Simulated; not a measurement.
Run report: C2H7Al, molecular dynamics (part 1 of 3)

- system: C2H7Al
- method: RKS PBE0-D4/6-31G*

It belongs to a series of runs on one base structure; here: dynamics from the highest image of the converged band.

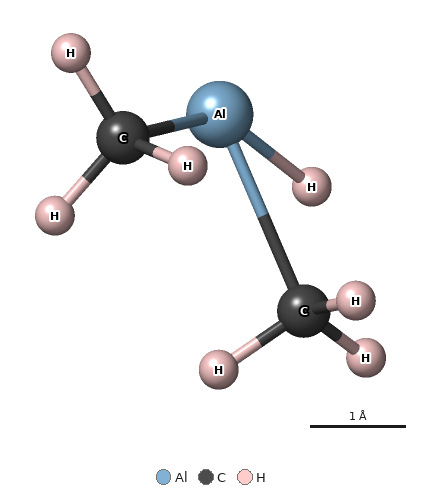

**Figure 1.** The starting structure (ball-and-stick view, seen at a tilt). Sticks mark near contacts.

## Input file
```yaml
crystal:
  periodic: [false, false, false]
  atoms:
    - { symbol: Al, position_ang: [0.648371, -0.113393, -0.81558] }
    - { symbol: C, position_ang: [0.893116, -0.065834, 1.424177] }
    - { symbol: H, position_ang: [0.161876, -0.820257, 1.743305] }
    - { symbol: H, position_ang: [1.811088, -0.196233, 2.004172] }
    - { symbol: H, position_ang: [0.505573, 0.946372, 1.607773] }
    - { symbol: H, position_ang: [1.951355, -0.275975, 0.080941] }
    - { symbol: C, position_ang: [-1.309403, 0.102771, -0.69775] }
    - { symbol: H, position_ang: [-1.732426, -0.7589, -0.16612] }
    - { symbol: H, position_ang: [-1.547088, 0.997314, -0.108898] }
    - { symbol: H, position_ang: [-1.798363, 0.184133, -1.67172] }
basis:
  gaussian: { orbitals: "6-31G*" }
hamiltonian:
  xc: pbe0
  dispersion: d4
md:
  timestep: 0.5
  n_steps: 200
  ensemble: nve
  temperature: 100.0
  initial_velocities: maxwell_boltzmann
  seed: 2042
```

Command:
```bash
dft run input.yaml --threads 1 --pin off --max-ram 2048MiB --backend cpu --events-out ev --progress --plain --runs-dir out
```

## Log
```
Engine: dft, aarch64-unknown-linux-gnu
Functional definition: PBE0
  parameter a = 0.25
  parameter kappa = 0.804
  parameter beta = 0.06672455060314922
  exchange = (1 - a)*pbe_x(kappa = kappa, mu = beta*pi^2/3) + a*exact_x
  correlation = pbe_c(beta = beta)
737 factors; integrals over basis functions are off by at most 4.5e-4 eV
mean field evaluation 1: about -8766.2427 eV, gradient 6.0e1 eV
mean field evaluation 2: about -8753.8626 eV, gradient 8.0e1 eV
mean field evaluation 4: about -8775.3318 eV, gradient 9.4e0 eV
mean field evaluation 8: about -8775.5964 eV, gradient 5.1e-2 eV
mean field -8775.59644422 eV, -322.4972210121 hartree, gradient 1.9e-5 eV, S^2 0.000000; 0 other end points of the search recorded, 0 dependent functions left out
the calculation of the forces begins
reference -8775.59646733 eV, -322.4972218616 hartree; 16, 16 occupied and 47, 47 virtual orbitals, 737 factors
md step     0: t =     0.00 fs  T =   100.0 K  F+E_penalty+E_count = -8775.71960428 eV  E_kin = 0.103408 eV  conserved = -8775.61619629 eV  (24 SCF iters)
these checks for a lower state are left out or cut short: starts, cluster_reference, orbital_swaps, neighbouring_geometries, increment
737 factors; integrals over basis functions are off by at most 4.6e-4 eV
mean field evaluation 16: about -8775.5991 eV, gradient 5.5e-1 eV
mean field -8775.59416347 eV, -322.4971371961 hartree, gradient 1.8e-5 eV, S^2 0.000000; 0 other end points of the search recorded, 0 dependent functions left out
the calculation of the forces begins
reference -8775.59418657 eV, -322.4971380449 hartree; 16, 16 occupied and 47, 47 virtual orbitals, 737 factors
md step     1: t =     0.50 fs  T =    97.9 K  F+E_penalty+E_count = -8775.71734513 eV  E_kin = 0.101199 eV  conserved = -8775.61614652 eV  (27 SCF iters)
[... from here on the SCF iterations and repeated set-up lines of each step are left out, up to the last step ...]
md step     2: t =     1.00 fs  T =    92.2 K  F+E_penalty+E_count = -8775.71134665 eV  E_kin = 0.095338 eV  conserved = -8775.61600855 eV  (28 SCF iters)
md step     3: t =     1.50 fs  T =    85.0 K  F+E_penalty+E_count = -8775.70376604 eV  E_kin = 0.087939 eV  conserved = -8775.61582711 eV  (27 SCF iters)
md step     4: t =     2.00 fs  T =    79.1 K  F+E_penalty+E_count = -8775.69743731 eV  E_kin = 0.081774 eV  conserved = -8775.61566343 eV  (23 SCF iters)
md step     5: t =     2.50 fs  T =    76.7 K  F+E_penalty+E_count = -8775.69491614 eV  E_kin = 0.079343 eV  conserved = -8775.61557362 eV  (23 SCF iters)
md step     6: t =     3.00 fs  T =    79.3 K  F+E_penalty+E_count = -8775.69761516 eV  E_kin = 0.082030 eV  conserved = -8775.61558509 eV  (23 SCF iters)
md step     7: t =     3.50 fs  T =    86.7 K  F+E_penalty+E_count = -8775.70537776 eV  E_kin = 0.089692 eV  conserved = -8775.61568597 eV  (23 SCF iters)
md step     8: t =     4.00 fs  T =    97.5 K  F+E_penalty+E_count = -8775.71665704 eV  E_kin = 0.100825 eV  conserved = -8775.61583161 eV  (27 SCF iters)
md step     9: t =     4.50 fs  T =   109.5 K  F+E_penalty+E_count = -8775.72920390 eV  E_kin = 0.113240 eV  conserved = -8775.61596405 eV  (28 SCF iters)
md step    10: t =     5.00 fs  T =   120.8 K  F+E_penalty+E_count = -8775.74096860 eV  E_kin = 0.124935 eV  conserved = -8775.61603362 eV  (27 SCF iters)
md step    11: t =     5.50 fs  T =   130.4 K  F+E_penalty+E_count = -8775.75088456 eV  E_kin = 0.134872 eV  conserved = -8775.61601296 eV  (27 SCF iters)
md step    12: t =     6.00 fs  T =   138.7 K  F+E_penalty+E_count = -8775.75930609 eV  E_kin = 0.143404 eV  conserved = -8775.61590206 eV  (28 SCF iters)
md step    13: t =     6.50 fs  T =   147.3 K  F+E_penalty+E_count = -8775.76801415 eV  E_kin = 0.152288 eV  conserved = -8775.61572632 eV  (27 SCF iters)
md step    14: t =     7.00 fs  T =   158.9 K  F+E_penalty+E_count = -8775.77981912 eV  E_kin = 0.164290 eV  conserved = -8775.61552905 eV  (27 SCF iters)
md step    15: t =     7.50 fs  T =   176.5 K  F+E_penalty+E_count = -8775.79787623 eV  E_kin = 0.182516 eV  conserved = -8775.61536027 eV  (27 SCF iters)
md step    16: t =     8.00 fs  T =   202.7 K  F+E_penalty+E_count = -8775.82489976 eV  E_kin = 0.209638 eV  conserved = -8775.61526148 eV  (26 SCF iters)
md step    17: t =     8.50 fs  T =   239.1 K  F+E_penalty+E_count = -8775.86251707 eV  E_kin = 0.247266 eV  conserved = -8775.61525117 eV  (26 SCF iters)
md step    18: t =     9.00 fs  T =   285.9 K  F+E_penalty+E_count = -8775.91098545 eV  E_kin = 0.295668 eV  conserved = -8775.61531790 eV  (26 SCF iters)
md step    19: t =     9.50 fs  T =   342.3 K  F+E_penalty+E_count = -8775.96937871 eV  E_kin = 0.353954 eV  conserved = -8775.61542467 eV  (27 SCF iters)
md step    20: t =    10.00 fs  T =   406.8 K  F+E_penalty+E_count = -8776.03617230 eV  E_kin = 0.420648 eV  conserved = -8775.61552394 eV  (27 SCF iters, 3 dispersion substeps)
md step    21: t =    10.50 fs  T =   478.1 K  F+E_penalty+E_count = -8776.11000009 eV  E_kin = 0.494425 eV  conserved = -8775.61557487 eV  (28 SCF iters, 3 dispersion substeps)
md step    22: t =    11.00 fs  T =   555.8 K  F+E_penalty+E_count = -8776.19030572 eV  E_kin = 0.574746 eV  conserved = -8775.61555960 eV  (29 SCF iters, 3 dispersion substeps)
md step    23: t =    11.50 fs  T =   640.3 K  F+E_penalty+E_count = -8776.27764430 eV  E_kin = 0.662154 eV  conserved = -8775.61549065 eV  (28 SCF iters, 3 dispersion substeps)
md step    24: t =    12.00 fs  T =   733.1 K  F+E_penalty+E_count = -8776.37350274 eV  E_kin = 0.758091 eV  conserved = -8775.61541151 eV  (28 SCF iters, 3 dispersion substeps)
md step    25: t =    12.50 fs  T =   835.8 K  F+E_penalty+E_count = -8776.47964050 eV  E_kin = 0.864255 eV  conserved = -8775.61538574 eV  (28 SCF iters, 3 dispersion substeps)
md step    26: t =    13.00 fs  T =   949.3 K  F+E_penalty+E_count = -8776.59712379 eV  E_kin = 0.981649 eV  conserved = -8775.61547481 eV  (27 SCF iters, 3 dispersion substeps)
md step    27: t =    13.50 fs  T =  1073.1 K  F+E_penalty+E_count = -8776.72538246 eV  E_kin = 1.109669 eV  conserved = -8775.61571313 eV  (24 SCF iters, 3 dispersion substeps)
md step    28: t =    14.00 fs  T =  1204.5 K  F+E_penalty+E_count = -8776.86167014 eV  E_kin = 1.245580 eV  conserved = -8775.61608983 eV  (23 SCF iters, 3 dispersion substeps)
md step    29: t =    14.50 fs  T =  1339.0 K  F+E_penalty+E_count = -8777.00119381 eV  E_kin = 1.384645 eV  conserved = -8775.61654847 eV  (23 SCF iters, 3 dispersion substeps)
md step    30: t =    15.00 fs  T =  1470.8 K  F+E_penalty+E_count = -8777.13791613 eV  E_kin = 1.520908 eV  conserved = -8775.61700814 eV  (23 SCF iters, 3 dispersion substeps)
md step    31: t =    15.50 fs  T =  1594.0 K  F+E_penalty+E_count = -8777.26574408 eV  E_kin = 1.648354 eV  conserved = -8775.61739054 eV  (24 SCF iters, 3 dispersion substeps)
md step    32: t =    16.00 fs  T =  1704.0 K  F+E_penalty+E_count = -8777.37969894 eV  E_kin = 1.762057 eV  conserved = -8775.61764194 eV  (24 SCF iters, 3 dispersion substeps)
md step    33: t =    16.50 fs  T =  1797.7 K  F+E_penalty+E_count = -8777.47672910 eV  E_kin = 1.858984 eV  conserved = -8775.61774492 eV  (24 SCF iters, 3 dispersion substeps)
md step    34: t =    17.00 fs  T =  1874.4 K  F+E_penalty+E_count = -8777.55598633 eV  E_kin = 1.938270 eV  conserved = -8775.61771654 eV  (24 SCF iters, 3 dispersion substeps)
md step    35: t =    17.50 fs  T =  1935.0 K  F+E_penalty+E_count = -8777.61856810 eV  E_kin = 2.000967 eV  conserved = -8775.61760121 eV  (24 SCF iters, 3 dispersion substeps)
md step    36: t =    18.00 fs  T =  1981.8 K  F+E_penalty+E_count = -8777.66683728 eV  E_kin = 2.049380 eV  conserved = -8775.61745684 eV  (24 SCF iters, 3 dispersion substeps)
md step    37: t =    18.50 fs  T =  2017.4 K  F+E_penalty+E_count = -8777.70352744 eV  E_kin = 2.086189 eV  conserved = -8775.61733795 eV  (24 SCF iters, 3 dispersion substeps)
md step    38: t =    19.00 fs  T =  2043.9 K  F+E_penalty+E_count = -8777.73088636 eV  E_kin = 2.113607 eV  conserved = -8775.61727972 eV  (24 SCF iters, 3 dispersion substeps)
md step    39: t =    19.50 fs  T =  2062.5 K  F+E_penalty+E_count = -8777.75009267 eV  E_kin = 2.132805 eV  conserved = -8775.61728733 eV  (23 SCF iters, 3 dispersion substeps)
md step    40: t =    20.00 fs  T =  2073.1 K  F+E_penalty+E_count = -8777.76110778 eV  E_kin = 2.143770 eV  conserved = -8775.61733759 eV  (22 SCF iters, 3 dispersion substeps)
md step    41: t =    20.50 fs  T =  2074.9 K  F+E_penalty+E_count = -8777.76300762 eV  E_kin = 2.145619 eV  conserved = -8775.61738842 eV  (24 SCF iters, 3 dispersion substeps)
md step    42: t =    21.00 fs  T =  2066.9 K  F+E_penalty+E_count = -8777.75471511 eV  E_kin = 2.137318 eV  conserved = -8775.61739757 eV  (24 SCF iters, 3 dispersion substeps)
md step    43: t =    21.50 fs  T =  2048.7 K  F+E_penalty+E_count = -8777.73583925 eV  E_kin = 2.118501 eV  conserved = -8775.61733776 eV  (24 SCF iters, 3 dispersion substeps)
md step    44: t =    22.00 fs  T =  2021.1 K  F+E_penalty+E_count = -8777.70721777 eV  E_kin = 2.090013 eV  conserved = -8775.61720428 eV  (24 SCF iters, 3 dispersion substeps)
md step    45: t =    22.50 fs  T =  1986.3 K  F+E_penalty+E_count = -8777.67096293 eV  E_kin = 2.053948 eV  conserved = -8775.61701502 eV  (24 SCF iters, 3 dispersion substeps)
md step    46: t =    23.00 fs  T =  1946.9 K  F+E_penalty+E_count = -8777.63010056 eV  E_kin = 2.013295 eV  conserved = -8775.61680544 eV  (24 SCF iters, 3 dispersion substeps)
md step    47: t =    23.50 fs  T =  1906.4 K  F+E_penalty+E_count = -8777.58795499 eV  E_kin = 1.971333 eV  conserved = -8775.61662159 eV  (24 SCF iters, 3 dispersion substeps)
md step    48: t =    24.00 fs  T =  1867.3 K  F+E_penalty+E_count = -8777.54741592 eV  E_kin = 1.930910 eV  conserved = -8775.61650614 eV  (23 SCF iters, 3 dispersion substeps)
md step    49: t =    24.50 fs  T =  1831.4 K  F+E_penalty+E_count = -8777.51028865 eV  E_kin = 1.893808 eV  conserved = -8775.61648065 eV  (24 SCF iters, 3 dispersion substeps)
md step    50: t =    25.00 fs  T =  1799.1 K  F+E_penalty+E_count = -8777.47696076 eV  E_kin = 1.860422 eV  conserved = -8775.61653896 eV  (24 SCF iters, 3 dispersion substeps)
md step    51: t =    25.50 fs  T =  1769.6 K  F+E_penalty+E_count = -8777.44650944 eV  E_kin = 1.829862 eV  conserved = -8775.61664789 eV  (24 SCF iters, 3 dispersion substeps)
md step    52: t =    26.00 fs  T =  1741.1 K  F+E_penalty+E_count = -8777.41721872 eV  E_kin = 1.800459 eV  conserved = -8775.61676013 eV  (24 SCF iters, 3 dispersion substeps)
md step    53: t =    26.50 fs  T =  1712.1 K  F+E_penalty+E_count = -8777.38731475 eV  E_kin = 1.770483 eV  conserved = -8775.61683182 eV  (23 SCF iters, 3 dispersion substeps)
md step    54: t =    27.00 fs  T =  1681.5 K  F+E_penalty+E_count = -8777.35566028 eV  E_kin = 1.738826 eV  conserved = -8775.61683449 eV  (23 SCF iters, 3 dispersion substeps)
md step    55: t =    27.50 fs  T =  1649.2 K  F+E_penalty+E_count = -8777.32219413 eV  E_kin = 1.705430 eV  conserved = -8775.61676390 eV  (23 SCF iters, 3 dispersion substeps)
md step    56: t =    28.00 fs  T =  1616.3 K  F+E_penalty+E_count = -8777.28798463 eV  E_kin = 1.671344 eV  conserved = -8775.61664099 eV  (23 SCF iters, 3 dispersion substeps)
md step    57: t =    28.50 fs  T =  1584.4 K  F+E_penalty+E_count = -8777.25488419 eV  E_kin = 1.638379 eV  conserved = -8775.61650492 eV  (24 SCF iters, 3 dispersion substeps)
md step    58: t =    29.00 fs  T =  1555.5 K  F+E_penalty+E_count = -8777.22490136 eV  E_kin = 1.608500 eV  conserved = -8775.61640158 eV  (24 SCF iters, 3 dispersion substeps)
md step    59: t =    29.50 fs  T =  1531.0 K  F+E_penalty+E_count = -8777.19954049 eV  E_kin = 1.583174 eV  conserved = -8775.61636608 eV  (24 SCF iters, 3 dispersion substeps)
md step    60: t =    30.00 fs  T =  1511.5 K  F+E_penalty+E_count = -8777.17945271 eV  E_kin = 1.563040 eV  conserved = -8775.61641244 eV  (24 SCF iters, 3 dispersion substeps)
md step    61: t =    30.50 fs  T =  1496.9 K  F+E_penalty+E_count = -8777.16445730 eV  E_kin = 1.547918 eV  conserved = -8775.61653882 eV  (24 SCF iters, 3 dispersion substeps)
md step    62: t =    31.00 fs  T =  1486.0 K  F+E_penalty+E_count = -8777.15339335 eV  E_kin = 1.536655 eV  conserved = -8775.61673819 eV  (24 SCF iters, 3 dispersion substeps)
md step    63: t =    31.50 fs  T =  1476.4 K  F+E_penalty+E_count = -8777.14369122 eV  E_kin = 1.526702 eV  conserved = -8775.61698886 eV  (24 SCF iters, 3 dispersion substeps)
md step    64: t =    32.00 fs  T =  1464.4 K  F+E_penalty+E_count = -8777.13154671 eV  E_kin = 1.514294 eV  conserved = -8775.61725288 eV  (24 SCF iters, 3 dispersion substeps)
md step    65: t =    32.50 fs  T =  1446.0 K  F+E_penalty+E_count = -8777.11280261 eV  E_kin = 1.495310 eV  conserved = -8775.61749263 eV  (23 SCF iters, 3 dispersion substeps)
md step    66: t =    33.00 fs  T =  1417.8 K  F+E_penalty+E_count = -8777.08381162 eV  E_kin = 1.466131 eV  conserved = -8775.61768046 eV  (23 SCF iters, 3 dispersion substeps)
md step    67: t =    33.50 fs  T =  1377.2 K  F+E_penalty+E_count = -8777.04194460 eV  E_kin = 1.424140 eV  conserved = -8775.61780442 eV  (23 SCF iters, 3 dispersion substeps)
md step    68: t =    34.00 fs  T =  1322.8 K  F+E_penalty+E_count = -8776.98578284 eV  E_kin = 1.367922 eV  conserved = -8775.61786034 eV  (23 SCF iters, 3 dispersion substeps)
md step    69: t =    34.50 fs  T =  1254.6 K  F+E_penalty+E_count = -8776.91517838 eV  E_kin = 1.297343 eV  conserved = -8775.61783557 eV  (23 SCF iters, 3 dispersion substeps)
md step    70: t =    35.00 fs  T =  1173.7 K  F+E_penalty+E_count = -8776.83144024 eV  E_kin = 1.213746 eV  conserved = -8775.61769381 eV  (22 SCF iters, 3 dispersion substeps)
md step    71: t =    35.50 fs  T =  1083.5 K  F+E_penalty+E_count = -8776.73784430 eV  E_kin = 1.120463 eV  conserved = -8775.61738113 eV  (23 SCF iters, 3 dispersion substeps)
md step    72: t =    36.00 fs  T =   989.8 K  F+E_penalty+E_count = -8776.64039227 eV  E_kin = 1.023542 eV  conserved = -8775.61685070 eV  (24 SCF iters, 3 dispersion substeps)
md step    73: t =    36.50 fs  T =   901.5 K  F+E_penalty+E_count = -8776.54837668 eV  E_kin = 0.932253 eV  conserved = -8775.61612355 eV  (24 SCF iters, 3 dispersion substeps)
md step    74: t =    37.00 fs  T =   830.3 K  F+E_penalty+E_count = -8776.47391405 eV  E_kin = 0.858583 eV  conserved = -8775.61533067 eV  (24 SCF iters, 3 dispersion substeps)
md step    75: t =    37.50 fs  T =   788.3 K  F+E_penalty+E_count = -8776.42985272 eV  E_kin = 0.815159 eV  conserved = -8775.61469400 eV  (24 SCF iters, 3 dispersion substeps)
md step    76: t =    38.00 fs  T =   785.2 K  F+E_penalty+E_count = -8776.42638787 eV  E_kin = 0.811955 eV  conserved = -8775.61443252 eV  (24 SCF iters, 3 dispersion substeps)
md step    77: t =    38.50 fs  T =   825.0 K  F+E_penalty+E_count = -8776.46778424 eV  E_kin = 0.853141 eV  conserved = -8775.61464317 eV  (23 SCF iters, 3 dispersion substeps)
md step    78: t =    39.00 fs  T =   904.8 K  F+E_penalty+E_count = -8776.55090483 eV  E_kin = 0.935652 eV  conserved = -8775.61525263 eV  (24 SCF iters, 3 dispersion substeps)
md step    79: t =    39.50 fs  T =  1015.6 K  F+E_penalty+E_count = -8776.66628182 eV  E_kin = 1.050215 eV  conserved = -8775.61606721 eV  (24 SCF iters, 3 dispersion substeps)
md step    80: t =    40.00 fs  T =  1145.1 K  F+E_penalty+E_count = -8776.80100106 eV  E_kin = 1.184119 eV  conserved = -8775.61688206 eV  (24 SCF iters, 3 dispersion substeps)
md step    81: t =    40.50 fs  T =  1280.6 K  F+E_penalty+E_count = -8776.94182312 eV  E_kin = 1.324258 eV  conserved = -8775.61756547 eV  (24 SCF iters, 3 dispersion substeps)
md step    82: t =    41.00 fs  T =  1411.1 K  F+E_penalty+E_count = -8777.07728567 eV  E_kin = 1.459211 eV  conserved = -8775.61807488 eV  (24 SCF iters, 3 dispersion substeps)
md step    83: t =    41.50 fs  T =  1528.0 K  F+E_penalty+E_count = -8777.19850062 eV  E_kin = 1.580079 eV  conserved = -8775.61842171 eV  (24 SCF iters, 3 dispersion substeps)
md step    84: t =    42.00 fs  T =  1625.1 K  F+E_penalty+E_count = -8777.29911535 eV  E_kin = 1.680489 eV  conserved = -8775.61862631 eV  (22 SCF iters, 3 dispersion substeps)
md step    85: t =    42.50 fs  T =  1698.5 K  F+E_penalty+E_count = -8777.37506671 eV  E_kin = 1.756366 eV  conserved = -8775.61870104 eV  (24 SCF iters, 3 dispersion substeps)
md step    86: t =    43.00 fs  T =  1746.3 K  F+E_penalty+E_count = -8777.42444920 eV  E_kin = 1.805803 eV  conserved = -8775.61864648 eV  (24 SCF iters, 3 dispersion substeps)
md step    87: t =    43.50 fs  T =  1768.8 K  F+E_penalty+E_count = -8777.44753904 eV  E_kin = 1.829077 eV  conserved = -8775.61846220 eV  (24 SCF iters, 3 dispersion substeps)
md step    88: t =    44.00 fs  T =  1768.4 K  F+E_penalty+E_count = -8777.44679735 eV  E_kin = 1.828628 eV  conserved = -8775.61816924 eV  (24 SCF iters, 3 dispersion substeps)
md step    89: t =    44.50 fs  T =  1749.1 K  F+E_penalty+E_count = -8777.42655496 eV  E_kin = 1.808740 eV  conserved = -8775.61781476 eV  (22 SCF iters, 3 dispersion substeps)
md step    90: t =    45.00 fs  T =  1716.3 K  F+E_penalty+E_count = -8777.39221975 eV  E_kin = 1.774759 eV  conserved = -8775.61746117 eV  (23 SCF iters, 3 dispersion substeps)
md step    91: t =    45.50 fs  T =  1674.8 K  F+E_penalty+E_count = -8777.34905613 eV  E_kin = 1.731892 eV  conserved = -8775.61716460 eV  (23 SCF iters, 3 dispersion substeps)
md step    92: t =    46.00 fs  T =  1628.6 K  F+E_penalty+E_count = -8777.30109641 eV  E_kin = 1.684148 eV  conserved = -8775.61694795 eV  (24 SCF iters, 3 dispersion substeps)
md step    93: t =    46.50 fs  T =  1580.4 K  F+E_penalty+E_count = -8777.25102374 eV  E_kin = 1.634216 eV  conserved = -8775.61680740 eV  (24 SCF iters, 3 dispersion substeps)
md step    94: t =    47.00 fs  T =  1531.7 K  F+E_penalty+E_count = -8777.20063171 eV  E_kin = 1.583906 eV  conserved = -8775.61672617 eV  (24 SCF iters, 3 dispersion substeps)
md step    95: t =    47.50 fs  T =  1483.8 K  F+E_penalty+E_count = -8777.15108353 eV  E_kin = 1.534408 eV  conserved = -8775.61667545 eV  (24 SCF iters, 3 dispersion substeps)
md step    96: t =    48.00 fs  T =  1437.6 K  F+E_penalty+E_count = -8777.10317174 eV  E_kin = 1.486550 eV  conserved = -8775.61662174 eV  (24 SCF iters, 3 dispersion substeps)
md step    97: t =    48.50 fs  T =  1393.7 K  F+E_penalty+E_count = -8777.05773960 eV  E_kin = 1.441201 eV  conserved = -8775.61653906 eV  (24 SCF iters, 3 dispersion substeps)
md step    98: t =    49.00 fs  T =  1353.5 K  F+E_penalty+E_count = -8777.01607354 eV  E_kin = 1.399658 eV  conserved = -8775.61641567 eV  (24 SCF iters, 3 dispersion substeps)
md step    99: t =    49.50 fs  T =  1318.9 K  F+E_penalty+E_count = -8776.98010083 eV  E_kin = 1.363846 eV  conserved = -8775.61625446 eV  (24 SCF iters, 3 dispersion substeps)
md step   100: t =    50.00 fs  T =  1292.2 K  F+E_penalty+E_count = -8776.95234088 eV  E_kin = 1.336267 eV  conserved = -8775.61607414 eV  (24 SCF iters, 3 dispersion substeps)
md step   101: t =    50.50 fs  T =  1276.2 K  F+E_penalty+E_count = -8776.93561145 eV  E_kin = 1.319706 eV  conserved = -8775.61590575 eV  (23 SCF iters, 3 dispersion substeps)
md step   102: t =    51.00 fs  T =  1273.4 K  F+E_penalty+E_count = -8776.93253933 eV  E_kin = 1.316753 eV  conserved = -8775.61578669 eV  (24 SCF iters, 3 dispersion substeps)
md step   103: t =    51.50 fs  T =  1285.4 K  F+E_penalty+E_count = -8776.94497420 eV  E_kin = 1.329224 eV  conserved = -8775.61575000 eV  (24 SCF iters, 3 dispersion substeps)
```

The PBE0-D4/6-31G* dynamics run behind this (10 atoms in its input) took 6.6 min on one thread of Arm Neoverse V2, with a peak memory of 0.12 GiB. The host was shared with other jobs. The program was a development build.
